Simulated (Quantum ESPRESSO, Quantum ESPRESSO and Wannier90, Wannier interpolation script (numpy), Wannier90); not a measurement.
# 2H NiS2 monolayer: intrinsic spin Hall effect

Aim: the intrinsic spin Hall conductivity of 2H NiS2 monolayer and its change with filling.

Program: Quantum ESPRESSO and Wannier90. Level of theory: PBE, plane waves, spinors with spin–orbit coupling; Wannier interpolation. Results are calculated unless marked as measured.

## (1) The starting structure

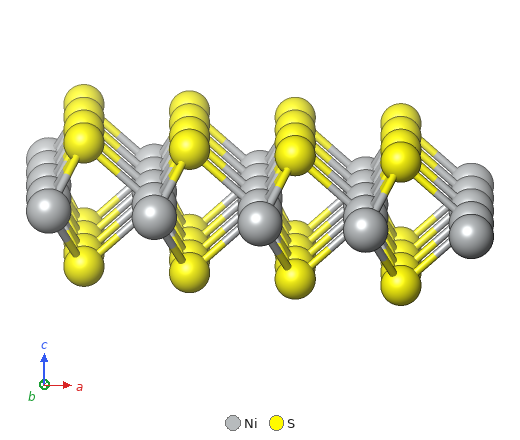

The cell as given, nearly edge on (nickel light grey, sulfur yellow). 4×4×1 cells are drawn. Bonds to atoms that aren't drawn are left out. Some periodic images of atoms are drawn too.

The cell holds 3 atoms: 1 Ni and 2 S. Its edges and angles: a = 2.917 Å, b = 2.917 Å, c = 15.970 Å, α = 90.0°, β = 90.0°, γ = 120.0°. own sheet built from covalent radii, 13 A of vacuum; start for a relaxation. Vacuum lies along c.

Structure file:

```cif
data_structure
_symmetry_space_group_name_H-M 'P 1'
_symmetry_Int_Tables_number 1
_cell_length_a 2.9175
_cell_length_b 2.9175
_cell_length_c 15.9700
_cell_angle_alpha 90.000
_cell_angle_beta 90.000
_cell_angle_gamma 120.000
_cell_volume 117.72
loop_
_atom_site_label
_atom_site_type_symbol
_atom_site_fract_x
_atom_site_fract_y
_atom_site_fract_z
_atom_site_occupancy
Ni1 Ni 0.00000 0.00000 0.50000 1
S2 S 0.33333 0.66667 0.59286 1
S3 S 0.33333 0.66667 0.40714 1
```

 

## (2) Coarse relaxation

The built sheet is only a guess, so atoms and in-plane cell are relaxed first, cheaply: no spin–orbit coupling and a coarse mesh. The height of the cell is held.

Input file relax.in:

```
&control
  calculation = 'vc-relax', prefix = 'w', outdir = './tmp', pseudo_dir = './pseudo', forc_conv_thr = 2e-03, etot_conv_thr = 1e-5, nstep = 45
/
&system
  ibrav = 0, nat = 3, ntyp = 2
  ecutwfc = 88
  occupations = 'smearing', smearing = 'fd', degauss = 0.003675
/
&electrons
  conv_thr = 1e-09, mixing_beta = 0.4, electron_maxstep = 100
/
&ions
/
&cell
  cell_dofree = '2Dxy', press_conv_thr = 2.0
/
CELL_PARAMETERS angstrom
 2.9174600000 0.0000000000 0.0000000000
 -1.4587300000 2.5265940000 0.0000000000
 0.0000000000 0.0000000000 15.9700000000
ATOMIC_SPECIES
 Ni 1.0 Ni.upf
 S 1.0 S.upf
ATOMIC_POSITIONS crystal
 Ni 0.0000000000 0.0000000000 0.5000000000
 S 0.3333333300 0.6666666700 0.5928606400
 S 0.3333333300 0.6666666700 0.4071393600
K_POINTS automatic
 6 6 1 0 0 0
```

Command:

```sh
$ OMP_NUM_THREADS=1 mpirun -n 4 pw.x -nk 4 -in relax.in > relax.out
```

What it wrote:

```text
[excerpt: banner, timings and solver notes left out]
Program PWSCF v.7.5 starts
     bravais-lattice index     =            0
     lattice parameter (alat)  =       5.5132  a.u.
     unit-cell volume          =     794.4049 (a.u.)^3
     number of atoms/cell      =            3
     number of atomic types    =            2
     number of electrons       =        30.00
     number of Kohn-Sham states=           19
[...]
Called by electrons:
     Called by c_bands:
     Called by *egterg:
     Called by h_psi:
                                        0.00s GPU  (     849 calls)
     General routines
     Parallel routines
=------------------------------------------------------------------------------=
   JOB DONE.
=------------------------------------------------------------------------------=
=------------------------------------------------------------------------------=
   JOB DONE.
=------------------------------------------------------------------------------=
[key lines of the parts left out:]
!    total energy              =    -379.71628565 Ry
the Fermi energy is     0.1045 ev
convergence has been achieved in  14 iterations
```

The job ended after 83 s (4 MPI ranks of Arm Neoverse V2, shared host).

Over 10 geometries the lattice constant goes from 2.917 to 3.128 Å and the thickness between the outer atoms from 2.97 to 2.71 Å; the total force ends at 0.002 eV/Å.

## (3) Relaxation

A finer mesh and a tighter force limit carry the relaxation on; a new start also renews the basis for the changed cell.

Input file relax.in:

```
&control
  calculation = 'vc-relax', prefix = 'w', outdir = './tmp', pseudo_dir = './pseudo', forc_conv_thr = 4e-04, etot_conv_thr = 1e-5, nstep = 45
/
&system
  ibrav = 0, nat = 3, ntyp = 2
  ecutwfc = 88
  occupations = 'smearing', smearing = 'fd', degauss = 0.003675
/
&electrons
  conv_thr = 1e-09, mixing_beta = 0.4, electron_maxstep = 100
/
&ions
/
&cell
  cell_dofree = '2Dxy', press_conv_thr = 0.5
/
CELL_PARAMETERS angstrom
 3.1277166853 0.0000000000 0.0000000000
 -1.5638583426 2.7086821053 0.0000000000
 0.0000000000 0.0000000000 15.9700000000
ATOMIC_SPECIES
 Ni 1.0 Ni.upf
 S 1.0 S.upf
ATOMIC_POSITIONS crystal
 Ni -0.0000000000 -0.0000000000 0.5000000000
 S 0.3333333333 0.6666666667 0.5847661477
 S 0.3333333333 0.6666666667 0.4152338523
K_POINTS automatic
 8 8 1 0 0 0
```

What it wrote:

```text
[excerpt: banner, timings and solver notes left out]
[banner, memory and clock lines left out]
     bravais-lattice index     =            0
     lattice parameter (alat)  =       5.9105  a.u.
     unit-cell volume          =     913.0340 (a.u.)^3
     number of atoms/cell      =            3
     number of atomic types    =            2
     number of electrons       =        30.00
     number of Kohn-Sham states=           19
[...]
total   stress  (Ry/bohr**3)                   (kbar)     P=        8.05
   0.00008770  -0.00000000  -0.00000000           12.90       -0.00       -0.00
  -0.00000000   0.00008770   0.00000000           -0.00       12.90        0.00
   0.00000000   0.00000000  -0.00001127            0.00        0.00       -1.66
     XML data file, charge density, pseudopotentials, collected wavefunctions
                                        0.00s GPU  (    1474 calls)
                                        0.00s GPU  (    1474 calls)
[key lines of the parts left out:]
!    total energy              =    -379.72927850 Ry
the Fermi energy is     0.0642 ev
convergence has been achieved in  14 iterations
```

It took 2.4 min on 4 MPI ranks; 9.5 min of CPU time.

Over 12 geometries the lattice constant goes from 3.128 to 3.315 Å and the thickness between the outer atoms from 2.71 to 2.38 Å; the total force ends at 0.0047 eV/Å.

## (4) SCF on spinors

A spin Hall current needs spin–orbit coupling here, so the states are spinors from the start. The run fixes the density and the energy scale for the windows of the Wannier step.

Input file scf.in:

```
&control
  calculation = 'scf', prefix = 'w', outdir = './tmp', pseudo_dir = './pseudo'
/
&system
  ibrav = 0, nat = 3, ntyp = 2
  ecutwfc = 83
  occupations = 'smearing', smearing = 'fd', degauss = 0.003675
  nbnd = 39
  noncolin = .true., lspinorb = .true.
/
&electrons
  conv_thr = 1e-09, mixing_beta = 0.4, mixing_mode = 'plain', electron_maxstep = 100
/
CELL_PARAMETERS angstrom
 3.31498192 0.00000000 0.00000000
 -1.65749096 2.87085856 0.00000000
 0.00000000 0.00000000 15.97000000
ATOMIC_SPECIES
 Ni 1.0 Ni.upf
 S 1.0 S.upf
ATOMIC_POSITIONS crystal
 Ni 0.00000000 0.00000000 0.50000000
 S 0.33333333 0.66666667 0.57456774
 S 0.33333333 0.66666667 0.42543226
K_POINTS automatic
 7 7 1 0 0 0
```

Command:

```sh
$ OMP_NUM_THREADS=1 mpirun -n 4 pw.x -nk 4 -in scf.in > scf.out
```

What it wrote:

```text
[excerpt: banner, timings and solver notes left out]
[banner, memory and clock lines left out]
     bravais-lattice index     =            0
     lattice parameter (alat)  =       6.2644  a.u.
     unit-cell volume          =    1025.6389 (a.u.)^3
     number of atoms/cell      =            3
     number of atomic types    =            2
     number of electrons       =        30.00
     number of Kohn-Sham states=           39
     kinetic-energy cutoff     =      83.0000  Ry
     charge density cutoff     =     332.0000  Ry
     scf convergence threshold =      1.0E-09
     mixing beta               =       0.4000
     number of iterations used =            8  plain     mixing
     Exchange-correlation= PBE
                           (   1   4   3   4   0   0   0)
     Non magnetic calculation with spin-orbit
     celldm(1)=   6.264408  celldm(2)=   0.000000  celldm(3)=   0.000000
     celldm(4)=   0.000000  celldm(5)=   0.000000  celldm(6)=   0.000000
     crystal axes: (cart. coord. in units of alat)
               a(1) = (   1.000000   0.000000   0.000000 )
               a(2) = (  -0.500000   0.866025   0.000000 )
               a(3) = (   0.000000   0.000000   4.817523 )
     reciprocal axes: (cart. coord. in units 2 pi/alat)
               b(1) = (  1.000000  0.577350 -0.000000 )
               b(2) = (  0.000000  1.154701  0.000000 )
               b(3) = (  0.000000 -0.000000  0.207576 )
     PseudoPot. # 1 for Ni read from file:
     ./pseudo/Ni.upf
     Pseudo is Norm-conserving + core correction, Zval = 18.0
     Generated using ONCVPSP code by D. R. Hamann
     PseudoPot. # 2 for S  read from file:
     ./pseudo/S.upf
     Pseudo is Norm-conserving + core correction, Zval =  6.0
     Generated using ONCVPSP code by D. R. Hamann
     atomic species   valence    mass     pseudopotential
     Ni               18.00     1.00000     Ni( 1.00)
     S                 6.00     1.00000     S ( 1.00)
     12 Sym. Ops. (no inversion) found
   Cartesian axes
     site n.     atom                  positions (alat units)
         1        Ni     tau(   1) = (   0.0000000   0.0000000   2.4087613  )
         2        S      tau(   2) = (  -0.0000000   0.5773503   2.7679930  )
         3        S      tau(   3) = (  -0.0000000   0.5773503   2.0495295  )
     number of k points=     8  Fermi-Dirac smearing, width (Ry)=  0.0037
                       cart. coord. in units 2pi/alat
        k(    1) = (   0.0000000   0.0000000   0.0000000), wk =   0.0204082
[... cut ...]
   -15.4929 -15.4929 -12.6246 -12.6246  -6.3236  -6.3236  -5.5402  -5.5402
    -4.3165  -4.3165  -4.1373  -4.1373  -3.9714  -3.9714  -2.3910  -2.3910
    -1.5913  -1.5913  -1.1551  -1.1551  -0.7580  -0.7580   0.5902   0.5902
     0.8673   0.8673   5.0001   5.0001   5.3705   5.3705   5.9604
          k = 0.0000 0.4949 0.0000 ( 13094 PWs)   bands (ev):
  -103.9569-103.9569 -65.8549 -65.8549 -63.7739 -63.7739 -63.4580 -63.4580
   -14.9826 -14.9826 -12.2261 -12.2261  -7.1727  -7.1727  -5.2623  -5.2623
    -5.0060  -5.0060  -4.2120  -4.2120  -3.8424  -3.8424  -2.5401  -2.5401
    -2.0993  -2.0993  -1.7215  -1.7215  -1.3988  -1.3988   0.9471   0.9471
     1.2938   1.2938   4.4903   4.4903   5.2860   5.2860   6.6951
          k = 0.1429 0.2474 0.0000 ( 13071 PWs)   bands (ev):
  -103.9571-103.9571 -65.8542 -65.8541 -63.7732 -63.7732 -63.4561 -63.4559
   -15.6514 -15.6496 -12.7482 -12.7479  -6.1417  -6.1416  -5.4496  -5.4482
    -4.3251  -4.3175  -4.1580  -4.1255  -3.8705  -3.8268  -2.2883  -2.2703
    -1.2656  -1.2559  -0.9981  -0.9132  -0.7206  -0.6049   0.1524   0.1824
     0.8467   0.8778   4.9643   4.9650   5.6531   5.6533   6.2130
          k = 0.1429 0.4124 0.0000 ( 13101 PWs)   bands (ev):
  -103.9570-103.9570 -65.8549 -65.8547 -63.7739 -63.7737 -63.4580 -63.4575
   -15.1160 -15.1109 -12.3249 -12.3240  -6.7016  -6.6980  -5.3097  -5.3046
    -4.8606  -4.8546  -4.3552  -4.3388  -4.0404  -4.0147  -2.6354  -2.5802
    -2.0103  -1.9874  -1.8263  -1.7642  -1.1446  -1.0222   0.4012   0.4080
     1.2040   1.2047   5.1742   5.1792   6.3370   6.3481   6.9205
          k = 0.1429 0.5774 0.0000 ( 13135 PWs)   bands (ev):
  -103.9569-103.9569 -65.8553 -65.8551 -63.7743 -63.7740 -63.4588 -63.4582
   -14.8401 -14.8330 -12.1073 -12.1061  -7.0938  -7.0855  -5.2323  -5.2289
    -5.1863  -5.1747  -4.3767  -4.3615  -4.1079  -4.0867  -2.6086  -2.5804
    -2.3162  -2.2778  -2.1653  -2.1040  -1.3197  -1.1647   0.4468   0.4668
     1.4631   1.4760   4.7845   4.7944   6.1837   6.1960   7.6758
          k = 0.2857 0.4949 0.0000 ( 13145 PWs)   bands (ev):
  -103.9569-103.9569 -65.8555 -65.8551 -63.7744 -63.7740 -63.4592 -63.4584
   -14.7846 -14.7741 -12.0561 -12.0542  -6.6172  -6.6005  -5.4082  -5.3946
    -5.3156  -5.3126  -5.0136  -5.0052  -3.9220  -3.8836  -2.6667  -2.6213
    -2.4549  -2.4386  -2.3148  -2.2393  -1.1987  -1.0348   0.0349   0.0717
     1.5052   1.5263   5.2423   5.2565   6.4312   6.4457   8.1224
     the Fermi energy is     0.0699 ev
!    total energy              =    -379.68007825 Ry
     estimated scf accuracy    <          1.5E-10 Ry
     smearing contrib. (-TS)   =      -0.00204204 Ry
     internal energy E=F+TS    =    -379.67803621 Ry
     The total energy is F=E-TS. E is the sum of the following terms:
     one-electron contribution =   -1333.12113975 Ry
     hartree contribution      =     668.63364451 Ry
     xc contribution           =     -55.52104170 Ry
     ewald contribution        =     340.33050074 Ry
     convergence has been achieved in  12 iterations
     XML data file, charge density, pseudopotentials, collected wavefunctions
                                        0.00s GPU  (     101 calls)
                                        0.00s GPU  (     101 calls)
```

It took 43 s on 4 MPI ranks; 2.9 min of CPU time.

This step gave:

- Fermi energy: 0.0699 eV

The run, held to time reversal, converged; its Fermi energy lies at 0.07 eV on this program's zero.

## (5) States along a path

A path that lies mostly off the mesh serves as the test of the interpolation.

Input file bands.in:

```
&control
  calculation = 'bands', prefix = 'w', outdir = './tmp', pseudo_dir = './pseudo', verbosity = 'low'
/
&system
  ibrav = 0, nat = 3, ntyp = 2
  ecutwfc = 83
  occupations = 'smearing', smearing = 'fd', degauss = 0.003675
  nbnd = 39
  noncolin = .true., lspinorb = .true.
/
&electrons
  conv_thr = 1e-09, mixing_beta = 0.4, mixing_mode = 'plain', electron_maxstep = 100, diago_full_acc = .true.
/
CELL_PARAMETERS angstrom
 3.31498192 0.00000000 0.00000000
 -1.65749096 2.87085856 0.00000000
 0.00000000 0.00000000 15.97000000
ATOMIC_SPECIES
 Ni 1.0 Ni.upf
 S 1.0 S.upf
ATOMIC_POSITIONS crystal
 Ni 0.00000000 0.00000000 0.50000000
 S 0.33333333 0.66666667 0.57456774
 S 0.33333333 0.66666667 0.42543226
K_POINTS crystal_b
4
 0.00000000 0.00000000 0.00000000 10
 0.50000000 -0.00000000 0.00000000 10
 0.33333333 0.33333333 0.00000000 10
 0.00000000 0.00000000 0.00000000 10
```

Command:

```sh
$ OMP_NUM_THREADS=1 mpirun -n 4 pw.x -nk 4 -in bands.in > bands.out
```

What it wrote:

```text
[excerpt: banner, timings and solver notes left out]
[banner, memory and clock lines left out]
     bravais-lattice index     =            0
     lattice parameter (alat)  =       6.2644  a.u.
     unit-cell volume          =    1025.6389 (a.u.)^3
     number of atoms/cell      =            3
     number of atomic types    =            2
     number of electrons       =        30.00
     number of Kohn-Sham states=           39
     kinetic-energy cutoff     =      83.0000  Ry
     charge density cutoff     =     332.0000  Ry
     Exchange-correlation= PBE
[...]
0.6757   0.6859   4.1000   4.1001   4.4242   4.4251   4.6924
          k = 0.0000 0.0000 0.0000 ( 13017 PWs)   bands (ev):
  -103.9569-103.9569 -65.8530 -65.8530 -63.7721 -63.7721 -63.4535 -63.4535
   -16.2288 -16.2288 -13.2056 -13.2056  -6.4523  -6.4523  -4.5451  -4.5451
    -4.4921  -4.4921  -3.5269  -3.5269  -3.4381  -3.4381  -1.8297  -1.8297
    -0.7662  -0.7662   0.5151   0.5151   0.5675   0.5675   0.6111   0.6111
     0.7022   0.7022   4.0320   4.0320   4.2036   4.2036   4.6310
     XML data file, pseudopotentials, collected wavefunctions
                                        0.00s GPU  (     532 calls)
                                        0.00s GPU  (     532 calls)
```

The job ended after 2.6 min (4 MPI ranks; 10 min of CPU time).

## (6) States on the Wannier mesh

This interface needs every point of a uniform mesh, without symmetry, and many empty states for the outer window.

Input file nscf.in:

```
&control
  calculation = 'nscf', prefix = 'w', outdir = './tmp', pseudo_dir = './pseudo', verbosity = 'low'
/
&system
  ibrav = 0, nat = 3, ntyp = 2
  ecutwfc = 83
  occupations = 'smearing', smearing = 'fd', degauss = 0.003675
  nbnd = 102
  noncolin = .true., lspinorb = .true.
  nosym = .true., noinv = .true.
/
&electrons
  conv_thr = 1e-09, mixing_beta = 0.4, mixing_mode = 'plain', electron_maxstep = 100, diago_full_acc = .true.
/
CELL_PARAMETERS angstrom
 3.31498192 0.00000000 0.00000000
 -1.65749096 2.87085856 0.00000000
 0.00000000 0.00000000 15.97000000
ATOMIC_SPECIES
 Ni 1.0 Ni.upf
 S 1.0 S.upf
ATOMIC_POSITIONS crystal
 Ni 0.00000000 0.00000000 0.50000000
 S 0.33333333 0.66666667 0.57456774
 S 0.33333333 0.66666667 0.42543226
K_POINTS crystal
25
 0.0000000000 0.0000000000 0.0000000000 0.04000000
 0.0000000000 0.2000000000 0.0000000000 0.04000000
 0.0000000000 0.4000000000 0.0000000000 0.04000000
 ... (the rest of the uniform mesh)
```

Command:

```sh
$ OMP_NUM_THREADS=1 mpirun -n 4 pw.x -nk 4 -in nscf.in > nscf.out
```

What it wrote:

```text
[excerpt: banner, timings and solver notes left out]
[banner, memory and clock lines left out]
     bravais-lattice index     =            0
     lattice parameter (alat)  =       6.2644  a.u.
     unit-cell volume          =    1025.6389 (a.u.)^3
     number of atoms/cell      =            3
     number of atomic types    =            2
     number of electrons       =        30.00
     number of Kohn-Sham states=          102
     kinetic-energy cutoff     =      83.0000  Ry
     charge density cutoff     =     332.0000  Ry
[...]
13.8689  13.8689  13.9996  14.0023  14.9987  14.9991  15.0235  15.0300
    15.1641  15.1648  15.2181  15.2184  15.4669  15.4670  16.5823  16.5875
    16.9801  17.0149  17.5578  17.5579  17.7181  17.7191  18.1505  18.1551
    18.8926  18.8965  19.8448  19.8752  20.0315  20.0321  20.0933  20.0966
    21.1055  21.1055  21.7175  21.7230  21.7644  21.7775
     the Fermi energy is     0.1030 ev
     (compare with:     0.0699 eV, computed in scf)
     XML data file, pseudopotentials, collected wavefunctions
                                        0.00s GPU  (     538 calls)
                                        0.00s GPU  (     538 calls)
```

Run time: 7.4 min. Hardware: 4 MPI ranks.

## (7) The interface to Wannier90

Overlaps between neighbouring points give spreads and the position operator; the spin matrices serve the spin current.

Input file pw2wan.in:

```
&inputpp
  outdir = './tmp', prefix = 'w', seedname = 'w'
  write_mmn = .true., write_amn = .true., write_spn = .true., spn_formatted = .true.
/
```

Command:

```sh
$ OMP_NUM_THREADS=1 mpirun -n 4 pw2wannier90.x -in pw2wan.in > pw2wannier90.out
```

What it wrote:

```text
[excerpt: banner, timings and solver notes left out]
[banner, memory and clock lines left out]
     Reading nscf_save data
     ./tmp/w.save/
     IMPORTANT: XC functional enforced from input :
     Exchange-correlation= PBE
                           (   1   4   3   4   0   0   0)
     Any further DFT definition will be discarded
     Please, verify this is what you really want
     Reading collected, re-writing distributed wavefunctions
      Spin CASE ( non-collinear )
  Wannier mode is: standalone
  -----------------
  *** Reading nnkp
  -----------------
[...]
0.000000    0.000000    2.408761  2  1  1    1.000000
[... cut ...]
  *** Compute  A projections
  Number of local k points =       25
  AMN calculated
  ---------------
  *** Compute  M
  ---------------
  Number of local k points =       25
  MMN calculated
  ------------------
  *** Compute  Spin
  ------------------
  Number of local k points =       25
  SPIN calculated
  *** Orbital terms are not computed
  *** SHC terms are not computed
  ----------------
  *** Write bands
  ----------------
  *** Plot info is not printed
  *** Parity info is not printed
  ------------
  *** Stop pp
  ------------
     Internal routines:
     Internal routines:
```

Elapsed: 49 s, on 4 MPI ranks; 3.2 min of CPU time.

[end of part 1 of 3]

[Logs and program files are shortened in this print: banners, set-up blocks, solver, clock and traceback lines can be left out without a mark of their own.]

[Logs are printed without paths, hosts, clocks, repeated set-up lines and the standing remarks that a program may print on its own settings, such as how far it seeks lower states.]

[Hosts, paths, dates, database ids (printed as entryN), source tags and the programs' standing remarks are cut or masked in the printed files.]

[Where a cell is said to come from a database of computed structures, the database is the Materials Project.]

[Lattice constants of own cells that a recipe calls measured were typed without a cited source.]
